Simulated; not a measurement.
# Calculations on Si2H5OCl2F

Part 1: Relaxation

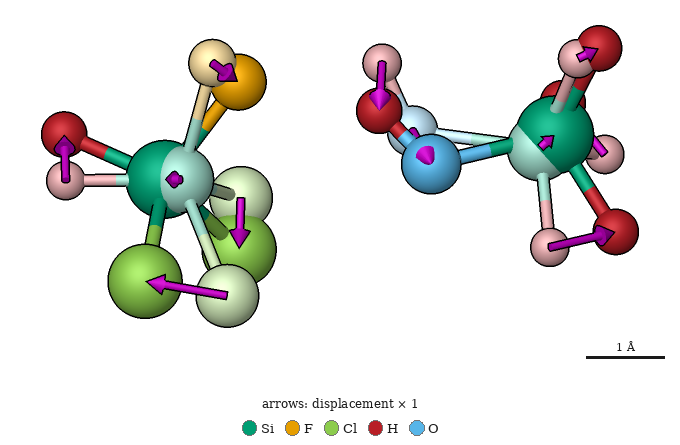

A relaxation of Si₂H₅OCl₂F. The starting structure is drawn faded, the final one solid; purple arrows show the displacements, at their true length. The two geometries are superimposed by the best rigid fit.

Style: ball-and-stick. Shown at a tilt.

The run was meant to prepare an end point of a later path (reaction) calculation, from a guessed geometry; whether the relaxed structure still is that end point isn't judged here.

These are results of RKS B3LYP/cc-pVDZ, not measurements. Settings: no spin polarisation; force threshold 0.03 eV/Å; at most 50 steps.

**Describe the change and its energy.**

The largest move after the best rigid fit is that of a Cl atom, 1.08 Å. By element the largest moves are Cl 1.08 Å, H 1.02 Å, O 0.97 Å, F 0.47 Å, Si 0.26 Å. Near-neighbour distances that change, for instance: F–Si 1.663 → 1.649 Å, O–Si 1.696 → 1.689 Å. Among the angles between lasting bonds that change: F–Si–Cl 110.8° → 108.1°, Cl–Si–H 108.4° → 110.9°, O–Si–H 107.8° → 105.5°. Among other motions, groups turn about O–Si by about 50°. The energy falls by 1.64 kcal/mol in 22 accepted moves (24 points after the start). Largest force component: 0.4 eV/Å at the start, 0.02 eV/Å at the end. The line search rejected the trial steps at points 8, 19 of the run, counted from 0. The forces were under the threshold at step 17 (counted from 0), but the run went on from there.

Part 2: Relaxation

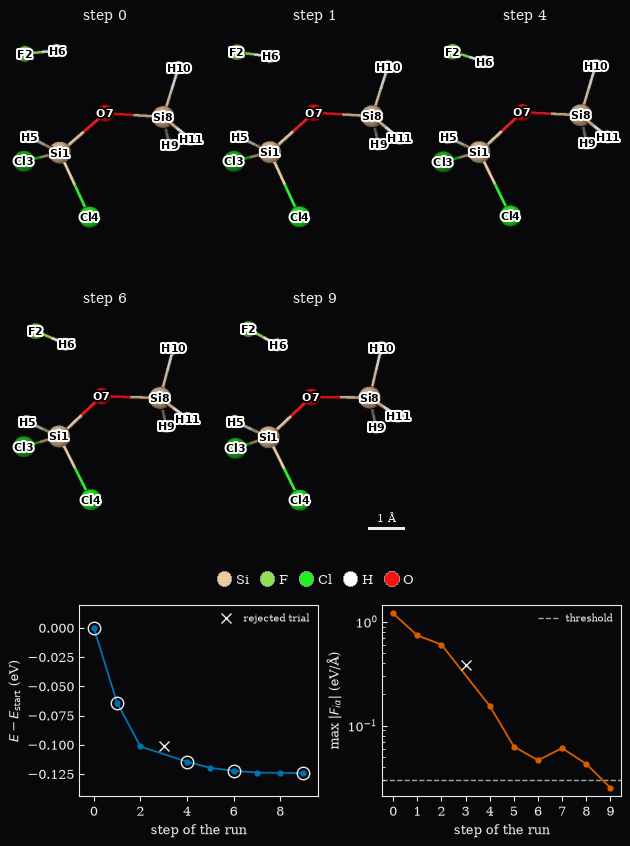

Frames of a relaxation of Si2H5OCl2F, marked on the history of the run. The picture is a ball-and-stick view, seen face on.

The run was meant to prepare an end point of a later path (reaction) calculation, from a guessed geometry; whether the relaxed structure still is that end point isn't judged here.

All numbers below come from RKS B3LYP/cc-pVDZ.

Input file:
```yaml
crystal:
  periodic: [false, false, false]
  atoms:
    - { symbol: Si, position_ang: [-0.606502, 0.64346, -1.137424] }
    - { symbol: F, position_ang: [2.098712, 1.841585, -0.765901] }
    - { symbol: Cl, position_ang: [0.241056, -0.305795, -2.775867] }
    - { symbol: Cl, position_ang: [-2.625543, 0.112556, -1.042259] }
    - { symbol: H, position_ang: [-0.506733, 2.107559, -1.220088] }
    - { symbol: H, position_ang: [2.033271, 1.269884, -0.054868] }
    - { symbol: O, position_ang: [0.147981, 0.068715, 0.305083] }
    - { symbol: Si, position_ang: [-0.149856, -1.17874, 1.43042] }
    - { symbol: H, position_ang: [-0.301427, -2.488757, 0.729336] }
    - { symbol: H, position_ang: [1.050394, -1.190163, 2.31293] }
    - { symbol: H, position_ang: [-1.381454, -0.880204, 2.218638] }
basis:
  gaussian: { orbitals: cc-pVDZ }
hamiltonian:
  xc: b3lyp
relax:
  f_tol: 0.03
  max_steps: 50
```

Run as
```bash
dft run input.yaml --threads 4 --pin off --max-ram 5120MiB --backend cpu --events-out ev --progress --plain --runs-dir out
```

### What happens along the run?

H6 moves most after the best rigid fit: 0.46 Å. By element the largest moves are H 0.46 Å, F 0.44 Å, Cl 0.14 Å, Si 0.12 Å, O 0.12 Å. Among the contacts that change: Si1–O7 1.726 → 1.677 Å, F2–H6 0.915 → 0.939 Å, O7–Si8 1.706 → 1.721 Å. The energy falls by 0.124 eV in 8 accepted moves (9 points after the start). The largest force component goes from 1.2 to 0.025 eV/Å. The line search rejected the trial step at point 3 of the run, counted from 0. Cost: 48 s on 4 threads of Arm Neoverse N1, on a shared host, peak memory 0.36 GiB. From step 0 to 1: H6 moves most (0.19 Å), energy −0.064 eV. From step 1 to 4: H6 moves most (0.19 Å), energy −0.050 eV. From step 4 to 6: F2 moves most (0.14 Å), energy −0.008 eV. From step 6 to 9: F2 moves most (0.12 Å), energy −0.002 eV.

Limits of the set-up: the start holds two separate molecules, 2.3 Å apart at their closest, whose relative position is a soft coordinate and is computed without a dispersion correction.

Part 3: Path

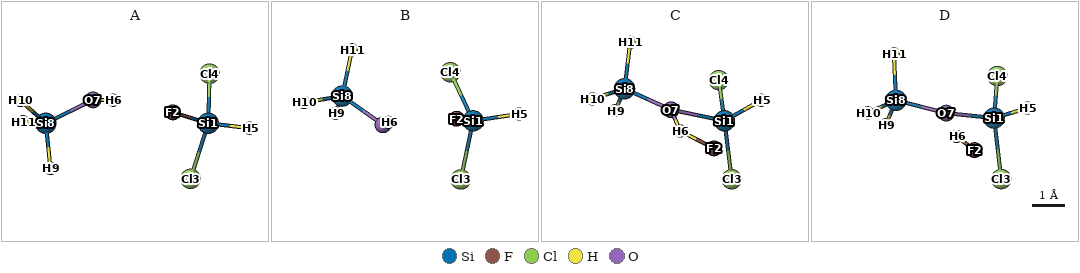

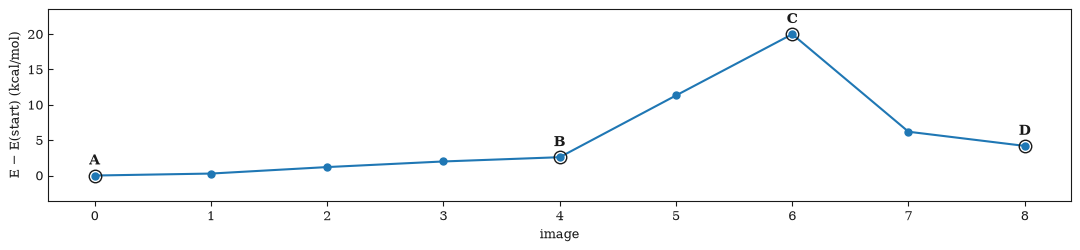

NEB run on Si2H5OCl2F. Images are numbered from 0 (start) to 8 (end). Frames A to D are images 0, 4, 6, 8. Style: ball-and-stick. Shown face on.

Level of theory: RKS B3LYP/cc-pVDZ. Run with 7 movable images; climbing image; force threshold 0.05 eV/Å; iteration limit 60; starting path through a guess of the saddle point.

Question: What happens along the path, and what is the barrier?

Answer: The energy climbs by 20.0 kcal/mol to image 6 and then falls by 15.8 kcal/mol, so the end point sits at +4.2 kcal/mol. Breaking: H6–O7 (0.97 → 1.15 at the top → 1.77 Å), Si1–F2 (1.65 → 1.94 at the top → 3.13 Å). Forming: F2–H6 (2.00 → 1.23 at the top → 0.94 Å), Si1–O7 (3.72 → 1.81 at the top → 1.68 Å). The band converged in 26 iterations, with a climbing image at the top. At the top, the vibrational analysis gives one imaginary mode (718i cm⁻¹), as a transition state must have.
